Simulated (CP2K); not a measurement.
# Bridging oxygens in 80SiO₂–10CaO–10Al₂O₃ (mol %) glass

An 80SiO₂–10CaO–10Al₂O₃ (mol %) glass at 2.44 g/cm³. The cell comes from a melt at 4000 K, run with the pair potential of Pedone and co-workers (2006) and cooled to 300 K at 60 K/ps. After that cell and atoms were relaxed with PBE in CP2K.

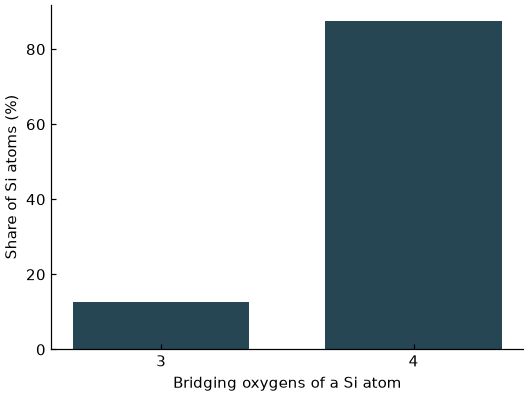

All 16 Si atoms have four oxygen neighbours. Bonds to Ca aren't counted here. An oxygen bridges where it is bound to two or more Si or Al atoms: 38 of the 40 oxygens do, 2 hang on one such atom. On average a Si atom has 3.88 bridging oxygens. Neighbouring units (each a Si or Al atom with its oxygens) share one corner each, never an edge.

Unless a measurement is named, the values are calculated.

Cost of the run (CP2K, relaxation, PBE, CaAl2Si8O20, 62 atoms, k-mesh 1×1×1, basis DZVP-MOLOPT-SR-GTH): 14 min of wall time on 4 MPI ranks of Arm Neoverse V1, shared host.
